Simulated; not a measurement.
# Dielectric response of CaF2 (111) films, part 2 of 5

Aim: the electronic and static ε of fluorite CaF2 (111) from films of several thicknesses in a field.

Plane-wave DFT, PBE, built-in PAW (the session's first sound run).

So far. Step 2 (Relaxing the slab, 6 atoms, units 2): The gap is 6.62 eV, with the valence edge 8.10 eV and the conduction edge 1.49 eV under the upper vacuum level.

## Step 3: Atoms held, 6 atoms, units 2, field 0.1 V/Å

A sawtooth potential applies the field, turning back in the middle of the vacuum. With the dipole correction the typed value is the field outside the slab. The induced dipole is small, so the SCF threshold is tight.

Contents of input.yaml:

```yaml
crystal:
  lattice:
    - [3.8608030283, -2.9e-09, 0.0]
    - [-1.9304015116, 3.3435535029, 0.0]
    - [0.0, 0.0, 22.7284987047]
  atoms:
    - { symbol: F, position: [0.6666666667, 0.3333333333, 0.3935778044] }
    - { symbol: Ca, position: [0.3333333333, 0.6666666667, 0.4299850727] }
    - { symbol: F, position: [0.0, 0.0, 0.4659356524] }
    - { symbol: F, position: [0.3333333333, 0.6666666667, 0.5340643444] }
    - { symbol: Ca, position: [0.0, 0.0, 0.5700149295] }
    - { symbol: F, position: [0.6666666667, 0.3333333333, 0.6064221966] }
kpoints:
  mp_grid: { grid: [12, 12, 1] }
hamiltonian:
  xc: pbe
scf:
  occupations: { method: fixed }
  convergence: { dr2_threshold: 1.0e-10 }
efield:
  axis: 3
  dipole_correction: true
  ramp_position: 0.9422
  ramp_width: 0.1155
  amplitude: 0.1
output:
  write_potential: true
  write_density: true
  volumetric_format: npy
```

Command:

```
$ dft run input.yaml --threads 4 --pin off --max-ram 12288MiB --backend cpu --events-out ev --progress --plain --runs-dir out
```

Numbers of over 12 decimals in the logs are rounded to 6 here.

Output:

```text
[...]
Crystal: 6 atoms, lattice volume = 293.398 Å³
Basis set: ecut = 420 eV, 5787 PW (Γ)
Bands: 30, of which v1, the nominal top of the filled ones, is band 24 counted from 1 (23 counted from 0)
Symmetry: 6 space group operations
k-points: 19 of 144 (time reversal used)
[...]
SCF iter   1: F=—  HF=-6882.315414 eV  |F-HF|=—  |Δ(HF+E_count)|=         —  Δρ=6.03e-2  dr2=1.09e1  ethr=3.10e-3  p=0.049 e·Å  D=3.01e-2 V/Å  ΔV_dip=-0.68 eV  dr2_dipole=6.38e-4  V_vac-E_F(+/−)=14.22/12.96 eV  ⟨swp⟩=6.8  Hψ=2422  notcnv=0  defer=69
[...]
SCF iter  12: F=-6879.061351 eV  HF=-6879.061351 eV  |F-HF|=5.28e-11  |Δ(HF+E_count)|=  1.33e-10  Δρ=1.29e-7  dr2=1.31e-11  ethr=1.00e-12  p=0.027 e·Å  D=1.65e-2 V/Å  ΔV_dip=-0.38 eV  dr2_dipole=2.59e-15  V_vac-E_F(+/−)=8.81/7.25 eV  ⟨swp⟩=23.7  Hψ=3432  notcnv=0
SCF 1 converged in 12 iterations: F = -6879.061351 eV  dr2 = 1.31e-11
[...]
SCF converged after 12 iterations
[...]
Free energy (F): -6879.061351 eV
[...]
Internal energy: -6879.061351 eV  (E = F + TS)
E sigma→0 (E₀):  -6879.061351 eV
Fermi energy:    -4.864456 eV
Dipole field:    D = 0.016516 V/Å  (p = 0.026779 e·Å, saw-weighted, corrected)
Work function:   not extracted (applied field tilts the vacuum); planar V_es + V_field profile in the machine report
[...]
--- Band table (eV; the first three rows and the last of 19) ---
  k-point 0: bands = [... 20 lower, -5.3170, -5.1426, -5.0764, -5.0764, 1.6319, 2.1759, 2.9357, 3.7325, ... 2 higher]
  k-point 1: bands = [... 20 lower, -5.3220, -5.1221, -5.0832, -5.0760, 1.7461, 2.2724, 3.0313, 3.7561, ... 2 higher]
  k-point 2: bands = [... 20 lower, -5.2864, -5.1075, -5.1064, -5.0279, 2.0591, 2.5485, 3.3135, 3.6774, ... 2 higher]
  k-point 18: bands = [... 20 lower, -5.1819, -5.1466, -5.1115, -4.8981, 3.5070, 3.7413, 3.8477, 4.0739, ... 2 higher]
```

Wall time 6.1 s (4 threads of Arm Neoverse V1, shared host); peak memory 0.6 GiB; 24 s of CPU time.

The column dr2 measures how far the density is from self-consistency, as an energy; F and HF (Harris–Foulkes) agree once it is small.

Numbers from this step:

```yaml
gap_on_the_k_mesh: 6.496 eV
dipole_along_the_normal: 0.02678 e·Å
```

The dipole is 0.0268 e·Å, and the gap on the mesh 6.496 eV.

## Step 4: Single point, 6 atoms, units 2, field -0.1 V/Å

Edit input.yaml of step 3 so:

```diff
@@ -24,3 +24,3 @@
   ramp_width: 0.1155
-  amplitude: 0.1
+  amplitude: -0.1
 output:
```

Output:

```text
[...]
Crystal: 6 atoms, lattice volume = 293.398 Å³
Basis set: ecut = 420 eV, 5787 PW (Γ)
Bands: 30, of which v1, the nominal top of the filled ones, is band 24 counted from 1 (23 counted from 0)
Symmetry: 6 space group operations
k-points: 19 of 144 (time reversal used)
[...]
k-point 0: bands = [... 20 lower, -5.3172, -5.1428, -5.0766, -5.0766, 1.6317, 2.1757, 2.9359, 3.7325, ... 2 higher]
  k-point 1: bands = [... 20 lower, -5.3222, -5.1223, -5.0834, -5.0762, 1.7459, 2.2722, 3.0315, 3.7560, ... 2 higher]
  k-point 2: bands = [... 20 lower, -5.2865, -5.1077, -5.1065, -5.0281, 2.0589, 2.5484, 3.3137, 3.6772, ... 2 higher]
  k-point 18: bands = [... 20 lower, -5.1821, -5.1468, -5.1117, -4.8983, 3.5068, 3.7411, 3.8475, 4.0738, ... 2 higher]
[key lines of the parts left out:]
SCF converged after 12 iterations
Free energy (F): -6879.061351 eV
Fermi energy:    -4.864645 eV
Dipole field:    D = -0.016515 V/Å  (p = -0.026778 e·Å, saw-weighted, corrected)
```

The job ended after 6 s (4 threads; peak memory 0.6 GiB).

The dipole is -0.0268 e·Å, and the gap on the mesh 6.496 eV.

## Step 5: Response with the atoms held, 6 atoms, units 2

This step: plane-wave DFT, PBE, built-in PAW; response to a field along the normal, atoms held.

The two fields give this film's response with the atoms held: the electronic part.

Numbers from this step:

```
equivalent conductor thickness p/(ε₀AE) : 3.754 Å
distance between the outer atoms        : 4.838 Å
thickness                               : 6.305 Å
```

Local field over the applied field, running mean. From the potentials at -0.1 and 0.1 V/Å; running mean over 3.152 Å, taken twice. Table of local field over applied field by z:

| z (Å) | local field over applied field |
| --- | --- |
| 4 | 0.918 |
| 6 | 0.960 |
| 8 | 0.728 |
| 10 | 0.478 |
| 12 | 0.444 |
| 14 | 0.616 |
| 16 | 0.902 |
| 18 | 0.997 |

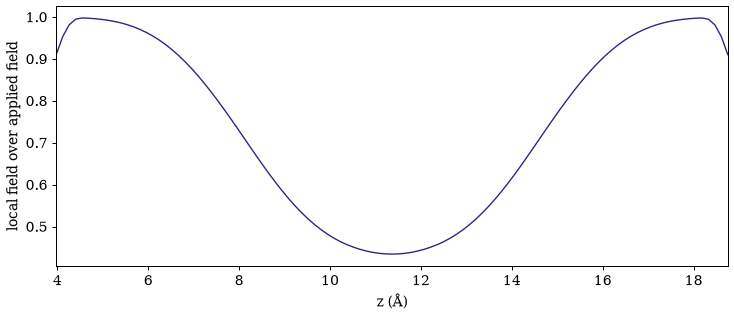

Local field over applied field against z.

The induced electron density oscillates, so the rows of the table below give means over windows of 1 Å about each position, cut where the curve ends. Its maxima inside the range that stand out by 2 % of the span (Å: e/Å³ per V/Å): 8.2: 0.00246, 9.1: 0.00213, 9.8: 5.7e-5, 10.8: 3.4e-4, 11.5: 1.8e-4, 12.4: 0.00178, 13.1: 6.1e-5, 13.9: -9.2e-4. Its minima: 8.8: 9.3e-4, 9.7: -6.1e-5, 10.4: -0.00178, 11.2: -1.8e-4, 11.9: -3.4e-4, 12.9: -5.8e-5, 13.6: -0.00213, 14.5: -0.00246.

Electrons, planar mean, per unit field. Table of induced electron density by z; means over each step:

| z (Å) | induced electron density (e/Å³ per V/Å) |
| --- | --- |
| 4 | 2.9e-7 |
| 5 | 2.8e-6 |
| 6 | 3.8e-5 |
| 7 | 3.8e-4 |
| 8 | 0.00185 |
| 9 | 0.00134 |
| 10 | -5.9e-4 |
| 11 | -1.5e-4 |
| 12 | 5.8e-4 |
| 13 | -6.2e-5 |
| 14 | -0.00174 |
| 15 | -0.00141 |
| 16 | -2.1e-4 |
| 17 | -1.9e-5 |
| 18 | -1.4e-6 |

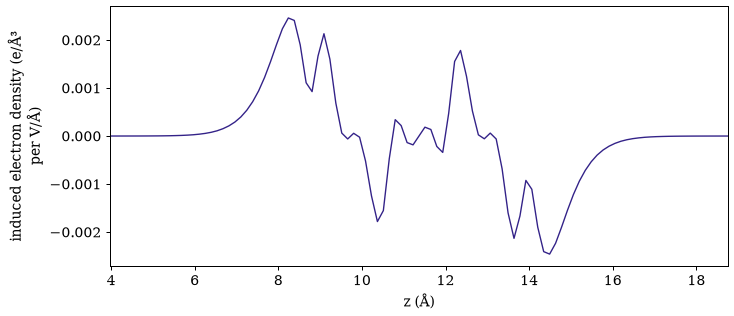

Induced electron density against z.

By hand: between -0.1 and 0.1 V/Å the dipole changes by 0.05356 e·Å, a slope of 0.2678 e·Å²/V. A perfect conductor of thickness t has p = ε₀AEt, so t = 180.95 × 0.2678 / 12.909 = 3.75 Å (e/ε₀ = 180.95 V·Å, A in Å²).

The induced dipole is that of a conductor 3.75 Å thick.

## Step 6: Relaxing in the field, 6 atoms, field 0.05 V/Å

This step: plane-wave DFT, PBE, built-in PAW.

Now the atoms may follow the field. A weak field makes forces of meV/Å to tens of meV/Å, so the force tolerance is set well below the usual one.

Edit input.yaml of step 4 so:

```diff
@@ -22,5 +22,8 @@
   dipole_correction: true
-  ramp_position: 0.9422
-  ramp_width: 0.1155
-  amplitude: -0.1
+  ramp_position: 0.97
+  ramp_width: 0.06
+  amplitude: 0.05
+relax:
+  f_tol: 0.0006
+  max_steps: 70
 output:
```

Output:

```text
[...]
Crystal: 6 atoms, lattice volume = 293.398 Å³
Basis set: ecut = 420 eV, 5787 PW (Γ), exchange–correlation on 54×54×320 points (8 copies of the dense FFT grid, shifted against one another)
Bands: 30, of which v1, the nominal top of the filled ones, is band 24 counted from 1 (23 counted from 0)
Symmetry: 6 space group operations
k-points: 19 of 144 (time reversal used)
[...]
SCF iter   1: F=—  HF=-6882.313800 eV  |F-HF|=—  |Δ(HF+E_count)|=         —  Δρ=6.03e-2  dr2=1.09e1  ethr=3.10e-3  p=0.024 e·Å  D=1.51e-2 V/Å  ΔV_dip=-0.34 eV  dr2_dipole=1.60e-4  V_vac-E_F(+/−)=13.96/13.27 eV  ⟨swp⟩=6.8  Hψ=2421  notcnv=0  defer=69
[...]
SCF iter  12: F=-6879.059946 eV  HF=-6879.059946 eV  |F-HF|=5.46e-12  |Δ(HF+E_count)|=  9.73e-11  Δρ=1.18e-7  dr2=1.16e-11  ethr=1.00e-12  p=0.013 e·Å  D=8.26e-3 V/Å  ΔV_dip=-0.19 eV  dr2_dipole=1.24e-15  V_vac-E_F(+/−)=8.50/7.65 eV  ⟨swp⟩=6.1  Hψ=2739  notcnv=0
SCF 1 converged in 12 iterations: F = -6879.059946 eV  dr2 = 1.16e-11
[...]
relax step   1: F+E_penalty+E_count = -6879.05994552 eV  Δ(F+E_penalty+E_count) = +0.000e0 eV  max|allowed force component| = 4.982e-2 eV/Å  Δτ_max = 0.0000 Å  (12 SCF iters, accepted)
[...]
SCF iter   8: F=-6879.060120 eV  HF=-6879.060120 eV  |F-HF|=4.18e-11  |Δ(HF+E_count)|=  2.27e-10  Δρ=1.42e-7  dr2=1.82e-11  ethr=1.00e-12  p=0.026 e·Å  D=1.63e-2 V/Å  ΔV_dip=-0.37 eV  dr2_dipole=5.17e-13  V_vac-E_F(+/−)=8.42/7.76 eV  ⟨swp⟩=7.0  Hψ=2902  notcnv=0
SCF 2 converged in 8 iterations: F = -6879.060120 eV  dr2 = 1.82e-11
relax step   2: F+E_penalty+E_count = -6879.06012017 eV  Δ(F+E_penalty+E_count) = -1.746e-4 eV  max|allowed force component| = 2.232e-2 eV/Å  Δτ_max = 0.0058 Å  (8 SCF iters, accepted)
SCF iter   1: F=—  HF=-6879.060143 eV  |F-HF|=—  |Δ(HF+E_count)|=         —  Δρ=7.26e-5  dr2=5.23e-5  ethr=1.45e-6  p=0.026 e·Å  D=1.63e-2 V/Å  ΔV_dip=-0.37 eV  dr2_dipole=1.82e-5  V_vac-E_F(+/−)=8.42/7.76 eV  ⟨swp⟩=3.9  Hψ=1252  notcnv=0  defer=76
[...]
SCF iter   7: F=-6879.060175 eV  HF=-6879.060175 eV  |F-HF|=2.00e-11  |Δ(HF+E_count)|=  1.48e-10  Δρ=1.63e-7  dr2=3.04e-11  ethr=1.00e-12  p=0.022 e·Å  D=1.38e-2 V/Å  ΔV_dip=-0.31 eV  dr2_dipole=3.46e-14  V_vac-E_F(+/−)=8.45/7.73 eV  ⟨swp⟩=6.9  Hψ=2886  notcnv=0
SCF 3 converged in 7 iterations: F = -6879.060175 eV  dr2 = 3.04e-11
relax step   3: F+E_penalty+E_count = -6879.06017471 eV  Δ(F+E_penalty+E_count) = -5.454e-5 eV  max|allowed force component| = 2.140e-3 eV/Å  Δτ_max = 0.0022 Å  (7 SCF iters, accepted)
[...]
relax step   4: F+E_penalty+E_count = -6879.06017524 eV  Δ(F+E_penalty+E_count) = -5.308e-7 eV  max|allowed force component| = 9.196e-4 eV/Å  Δτ_max = 0.0002 Å  (5 SCF iters, accepted)
SCF iter   1: F=—  HF=-6879.060176 eV  |F-HF|=—  |Δ(HF+E_count)|=         —  Δρ=8.23e-6  dr2=2.89e-7  ethr=7.99e-9  p=0.022 e·Å  D=1.38e-2 V/Å  ΔV_dip=-0.31 eV  dr2_dipole=1.16e-9  V_vac-E_F(+/−)=8.45/7.73 eV  ⟨swp⟩=2.1  Hψ=1113  notcnv=0  defer=76
[...]
SCF iter   5: F=-6879.060175 eV  HF=-6879.060175 eV  |F-HF|=5.64e-11  |Δ(HF+E_count)|=  1.52e-10  Δρ=1.49e-7  dr2=3.69e-11  ethr=1.00e-12  p=0.022 e·Å  D=1.38e-2 V/Å  ΔV_dip=-0.31 eV  dr2_dipole=9.19e-17  V_vac-E_F(+/−)=8.45/7.73 eV  ⟨swp⟩=7.0  Hψ=2917  notcnv=0
SCF 5 converged in 5 iterations: F = -6879.060175 eV  dr2 = 3.69e-11
relax step   5: F+E_penalty+E_count = -6879.06017545 eV  Δ(F+E_penalty+E_count) = -2.108e-7 eV  max|allowed force component| = 2.139e-4 eV/Å  Δτ_max = 0.0002 Å  (5 SCF iters, accepted)
NSCF: frozen V_eff on 19 k-points
the search or the solves at the SCF's close may have found levels that the self-consistency loop had missed (the run counts none). By its estimate they hold under 1e-12 electrons; where the run keeps them, the occupations were computed again with them
the band table was solved once a step of the walk had ended and its energy, with any forces and stress, was formed, with the checks that follow a solve (3999 applications of the Hamiltonian). They found nothing against the state; the energy, forces and stress were not computed again (output.eigenvalues in the input reference)
[...]
SCF converged after 5 iterations
[...]
Free energy (F): -6879.060175 eV
[...]
Internal energy: -6879.060175 eV  (E = F + TS)
E sigma→0 (E₀):  -6879.060175 eV
Fermi energy:    -4.902146 eV
Dipole field:    D = 0.013827 V/Å  (p = 0.022420 e·Å, saw-weighted, corrected)
Work function:   not extracted (applied field tilts the vacuum); planar V_es + V_field profile in the machine report
[...]
--- Forces (eV/Å), atoms counted from 1 ---
  atom   1  F      0.00000000     0.00000000    -0.00007799
  atom   2  Ca    -0.00000000    -0.00000000    -0.00009541
  atom   3  F     -0.00000000     0.00000000    -0.00001039
  atom   4  F      0.00000000     0.00000000     0.00021348
  atom   5  Ca     0.00000000     0.00000000     0.00001547
  atom   6  F     -0.00000000     0.00000000    -0.00004764
  max |Σ_I F_I| component: 2.48e-6 eV/Å
--- Band table (eV; the first three rows and the last of 19) ---
  k-point 0: bands = [... 20 lower, -5.2882, -5.1932, -5.1100, -5.1100, 1.7091, 2.1170, 3.1608, 3.7601, ... 2 higher]
  k-point 1: bands = [... 20 lower, -5.2899, -5.1586, -5.1149, -5.1125, 1.8298, 2.2061, 3.2581, 3.7785, ... 2 higher]
  k-point 2: bands = [... 20 lower, -5.2520, -5.1349, -5.1210, -5.0729, 2.1594, 2.4630, 3.5364, 3.7035, ... 2 higher]
  k-point 18: bands = [... 20 lower, -5.1741, -5.1628, -5.1141, -4.9375, 3.5067, 3.8077, 3.8087, 4.1087, ... 2 higher]
--- Relaxed structure (5 steps of the walk, 5 accepted, 0 SCFs on fresh bases) ---
  F+E_penalty+E_count = -6879.06017545 eV   max|allowed force component| = 2.139e-4 eV/Å
  atoms:
    - { symbol: F, position: [0.666667, 0.333333, 0.393412] }
    - { symbol: Ca, position: [0.333333, 0.666667, 0.430095] }
    - { symbol: F, position: [0, 0, 0.465891] }
    - { symbol: F, position: [0.333333, 0.666667, 0.534070] }
    - { symbol: Ca, position: [0, 0, 0.570173] }
    - { symbol: F, position: [0.666667, 0.333333, 0.606359] }
```

It took 15 s on 4 threads; peak memory 0.58 GiB; 59 s of CPU time.

Hardly anything moved in the relaxation; the energy changed by under 0.2 meV an atom.

This step gave:

* gap on the k-mesh: 6.611 eV
* dipole along the normal: 0.02242 e·Å

The relaxation took 5 steps and lowered the energy by 2.3e-4 eV; the largest force on the free atoms ends at 2.1e-4 eV/Å.

The dipole is 0.0224 e·Å, and the gap on the mesh 6.611 eV.

## Step 7: Field on, atoms free, 6 atoms, field -0.05 V/Å

The opposite sign, again from the field-free geometry; the difference of the two cancels what relaxes without a field.

Edit input.yaml of step 6 so:

```diff
@@ -24,3 +24,3 @@
   ramp_width: 0.06
-  amplitude: 0.05
+  amplitude: -0.05
 relax:
```

Output:

```text
[...]
Crystal: 6 atoms, lattice volume = 293.398 Å³
Basis set: ecut = 420 eV, 5787 PW (Γ), exchange–correlation on 54×54×320 points (8 copies of the dense FFT grid, shifted against one another)
Bands: 30, of which v1, the nominal top of the filled ones, is band 24 counted from 1 (23 counted from 0)
Symmetry: 6 space group operations
k-points: 19 of 144 (time reversal used)
[...]
F+E_penalty+E_count = -6879.06017545 eV   max|allowed force component| = 2.141e-4 eV/Å
  atoms:
    - { symbol: F, position: [0.666667, 0.333333, 0.393641] }
    - { symbol: Ca, position: [0.333333, 0.666667, 0.429827] }
    - { symbol: F, position: [0, 0, 0.465930] }
    - { symbol: F, position: [0.333333, 0.666667, 0.534109] }
    - { symbol: Ca, position: [0, 0, 0.569905] }
    - { symbol: F, position: [0.666667, 0.333333, 0.606588] }
[key lines of the parts left out:]
SCF converged after 5 iterations
Free energy (F): -6879.060175 eV
Fermi energy:    -4.902146 eV
Dipole field:    D = -0.013827 V/Å  (p = -0.022420 e·Å, saw-weighted, corrected)
```

Wall time 15 s (4 threads); peak memory 0.58 GiB; 59 s of CPU time.

No atom moved by 0.005 Å in the relaxation.

The relaxation took 5 steps and lowered the energy by 2.3e-4 eV; the largest force on the free atoms ends at 2.1e-4 eV/Å.

The dipole is -0.0224 e·Å, and the gap on the mesh 6.611 eV.

## Step 8: Response with the atoms relaxed, 6 atoms, units 2

This step: plane-wave DFT, PBE, built-in PAW; response to a field along the normal, atoms relaxed.

The two relaxed runs give the static response.

Numbers from this step:

```yaml
equivalent_conductor_thickness_p_eps_0ae: 6.286 Å
distance_between_the_outer_atoms: 4.840 Å
```

Local field over the applied field, running mean. From the potentials at -0.05 and 0.05 V/Å; running mean over 3.152 Å, taken twice. The local field over applied field by z:

| z (Å) | local field over applied field |
| --- | --- |
| 4 | 0.999 |
| 5 | 0.991 |
| 6 | 0.942 |
| 7 | 0.819 |
| 8 | 0.527 |
| 9 | 0.302 |
| 10 | 0.0809 |
| 11 | 0.0763 |
| 12 | 0.0711 |
| 13 | 0.106 |
| 14 | 0.367 |
| 15 | 0.603 |
| 16 | 0.887 |
| 17 | 0.948 |
| 18 | 0.996 |

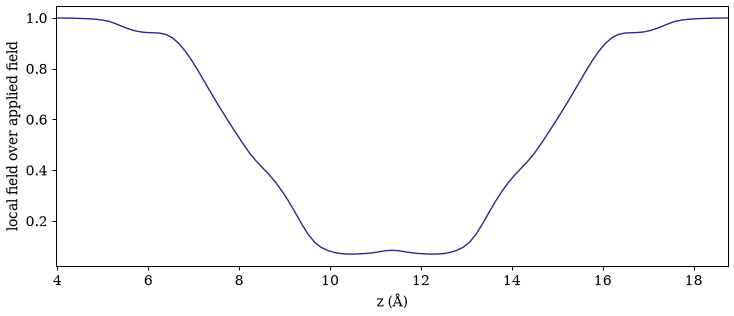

Local field over applied field, plotted against z.

The induced dipole is that of a conductor 6.29 Å thick.

## Step 9: Relaxation, 9 atoms, units 3

This step: plane-wave DFT, PBE, built-in PAW.

System of this step: CaF2 (111), 3 units. The cell holds 9 atoms: 6 F and 3 Ca. Its edges and angles: a = 3.861 Å, b = 3.861 Å, c = 25.881 Å, α = 90.0°, β = 90.0°, γ = 120.0°. It derives from CaF2 (fluorite CaF2). Vacuum lies along c.

The next thickness, treated alike, so that differences show the interior and the faces cancel.

Contents of input.yaml:

```yaml
crystal:
  lattice:
    - [3.86080303, 0.0, 0.0]
    - [-1.93040151, 3.3435535, 0.0]
    - [0.0, 0.0, 25.8808311744]
  atoms:
    - { symbol: F, position: [0.66666667, 0.33333333, 0.3477477187] }
    - { symbol: Ca, position: [0.33333333, 0.66666667, 0.378198175] }
    - { symbol: F, position: [0.0, 0.0, 0.4086486312] }
    - { symbol: F, position: [0.33333333, 0.66666667, 0.4695495437] }
    - { symbol: Ca, position: [0.0, 0.0, 0.5] }
    - { symbol: F, position: [0.66666667, 0.33333333, 0.5304504563] }
    - { symbol: F, position: [0.0, 0.0, 0.5913513688] }
    - { symbol: Ca, position: [0.66666667, 0.33333333, 0.621801825] }
    - { symbol: F, position: [0.33333333, 0.66666667, 0.6522522813] }
kpoints:
  mp_grid: { grid: [12, 12, 1] }
hamiltonian:
  xc: pbe
scf:
  occupations: { method: fixed }
  convergence: { dr2_threshold: 1.0e-09 }
efield:
  axis: 3
  dipole_correction: true
  ramp_position: 0.97
  ramp_width: 0.06
relax:
  f_tol: 0.003
  max_steps: 100
output:
  eigenvalues: true
  write_potential: true
  write_density: true
  volumetric_format: npy
  elf: true
```

Output:

```text
[...]
Crystal: 9 atoms, lattice volume = 334.091 Å³
Basis set: ecut = 420 eV, 6591 PW (Γ), exchange–correlation on 54×54×360 points (8 copies of the dense FFT grid, shifted against one another)
Bands: 45, of which v1, the nominal top of the filled ones, is band 36 counted from 1 (35 counted from 0)
Symmetry: 6 space group operations
[...]
- { symbol: F, position: [0.333333, 0.666667, 0.468559] }
    - { symbol: Ca, position: [0, 0, 0.500000] }
    - { symbol: F, position: [0.666667, 0.333333, 0.531441] }
    - { symbol: F, position: [2.1462798329891138e-19, 2.1462798329884975e-19, 0.592217] }
    - { symbol: Ca, position: [0.666667, 0.333333, 0.623598] }
    - { symbol: F, position: [0.333333, 0.666667, 0.655618] }
[key lines of the parts left out:]
SCF converged after 6 iterations
Free energy (F): -10318.865905 eV
Fermi energy:    -3.904254 eV
Dipole field:    D = 0.000000 V/Å  (p = 0.000000 e·Å, saw-weighted, corrected)
Work function:   Φ+ = 8.1340 eV   Φ− = 8.1340 eV
```

Elapsed: 40 s, on 4 threads; peak memory 0.81 GiB.

Step by step:

| step | energy less that of the first step (eV) | largest force component (eV/Å) |
| --- | --- | --- |
| 1 | 0.0000 | 0.1692 |
| 2 | -0.0127 | 0.0634 |
| 3 | -0.0143 | 0.0195 |
| 4 | -0.0145 | 0.0080 |
| 5 | -0.0145 | 0.0011 |

The run keeps the 6 symmetry operations that it works with, so distortions that break them were not tested.

The atoms that moved most (Å):

| atom | dx | dy | dz | length |
| --- | --- | --- | --- | --- |
| F9 | 0.000 | 0.000 | 0.087 | 0.087 |
| F1 | 0.000 | 0.000 | -0.087 | 0.087 |
| Ca2 | 0.000 | 0.000 | -0.046 | 0.046 |
| Ca8 | 0.000 | 0.000 | 0.046 | 0.046 |
| F4 | 0.000 | 0.000 | -0.026 | 0.026 |
| F6 | 0.000 | 0.000 | 0.026 | 0.026 |
| F7 | 0.000 | 0.000 | 0.022 | 0.022 |
| F3 | 0.000 | 0.000 | -0.022 | 0.022 |

The relaxation took 5 steps and lowered the energy by 0.014 eV; the largest force on the free atoms ends at 0.0011 eV/Å.

The gap is 6.70 eV, with the valence edge 8.13 eV and the conduction edge 1.43 eV under the upper vacuum level.

(Part 2 of 5 ends here.)

[Logs are printed without paths, hosts, clocks, repeated set-up lines and the standing remarks that a program may print on its own settings, such as how far it seeks lower states.]

[Hosts, paths, dates, database ids (printed as entryN), source tags and the programs' standing remarks are cut or masked in the printed files.]

[Maps of the electrostatic potential energy from the program leave out the sawtooth potential of an applied field or a dipole correction, so their vacuum need not be flat; planar profiles and work functions include it.]
